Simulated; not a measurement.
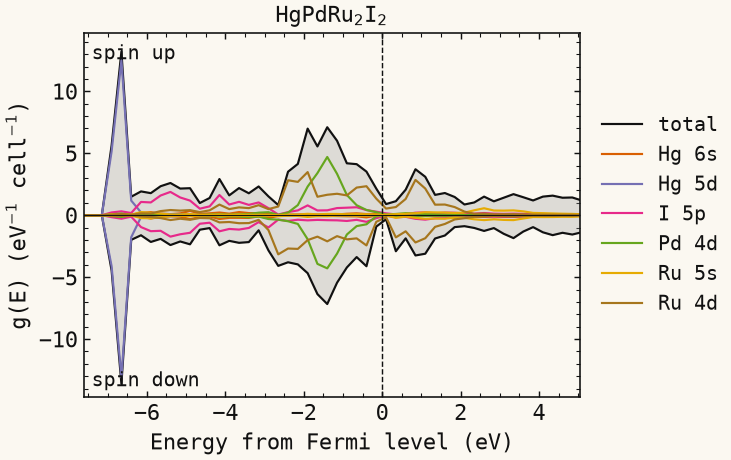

Source: calculation with the program.

Density of states. Energies are counted from the Fermi level. The partial curves are projected on Löwdin-orthogonalised atomic shells; they sum to less than the total at higher energies, where shells without a projector contribute. Spin-down states are drawn negative.

Input of the run:

```
crystal:
  lattice:
    - [3.707827, -0.07866, 0.080468]
    - [-0.111242, 4.834147, -0.090789]
    - [0.191859, -0.153065, 8.833011]
  atoms:
    - { symbol: Ru, position: [0.628795, 0.383102, 0.194106], spin: 2.0 }
    - { symbol: Ru, position: [0.602273, 0.933209, 0.525273], spin: -2.0 }
    - { symbol: I, position: [0.194785, 0.912819, 0.194219] }
    - { symbol: I, position: [0.066976, 0.436765, 0.481953] }
    - { symbol: Pd, position: [0.732855, 0.919761, 0.876649], spin: 1.0 }
    - { symbol: Hg, position: [0.170526, 0.425187, 0.882936] }
kpoints:
  mp_grid: { grid: [5, 4, 2], shift: [0.0, 0.0, 0.0] }
magnetization:
  spin_polarized: true
scf:
  occupations: { method: fermi_dirac }
  lower_state_search: "off"
  max_iter: 200
hamiltonian:
  pseudopotentials: { kind: paw }
  xc: r2scan
basis:
  ecutwfc: 500
  fft_grid_basis: typed
output:
  forces: true
  stress: true
  eigenvalues: true
  bader: true
  populations: true
  elf: true
  write_potential: true
  volumetric_format: npy
  dos:
    e_range: [-12, 8]
    de: 0.05
    projected: { site_lists: { Hg: [Hg], I: [I], Pd: [Pd], Ru: [Ru] } }
checkpoint:
  read: saved_state
```

Question: What is the density of states at the Fermi level?

Answer: It is a metal. The density of states at the Fermi level isn't well fixed here: it changes fast, and within 0.3 eV it runs from 1.2 to 5.8 per eV and cell.

Question: Where is the centre of the Hg 5d band?

Answer: Over the range shown, the centre of the Hg 5d weight lies 6.6 eV below the Fermi level, and the shell is essentially full.

The atoms aren't at rest in this cell (largest force 0.8 eV/Å), so the relaxed material can differ. Spin-orbit coupling is left out, which matters for Hg.

Cost: the run behind this (6 atoms in its input) took 2.1 min on one thread (processor not recorded). The program was a development build.
